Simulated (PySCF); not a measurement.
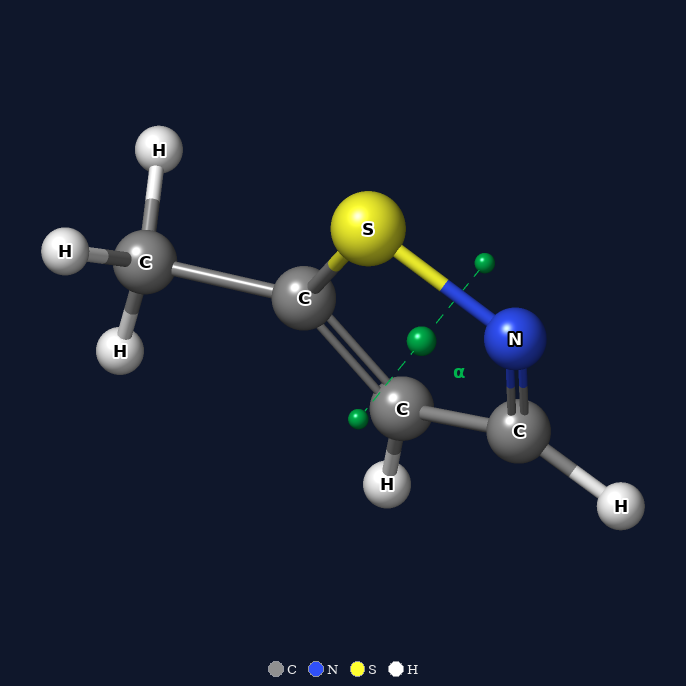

The small points mark where nucleus-independent chemical shifts (NICS) were computed: at the centre of each lettered ring and 1 Å above and below it. Geometry: a distorted geometry made from a computed GFN2-xTB structure, not a minimum. Level of theory: GIAO PBE0/pcSseg-1 NMR shielding, non-relativistic, gas phase (PySCF 2.14.0).

Give NICS(0), NICS(1) and the out-of-plane component NICS(1)zz for each ring (means of the two sides).

```csv
ring,members,NICS(0),NICS(1),NICS(1)zz
α,C3NS,−12.0,−11.5,−28.8
```

Values in ppm.

> What do the values say about the ring currents?

Ring α: diatropic, as in an aromatic ring. NICS is one index among several.

Run time: the PBE0/pcSseg-1 NMR shielding run behind this (11 atoms in its input) took 13 s of wall time on one thread (processor not recorded).
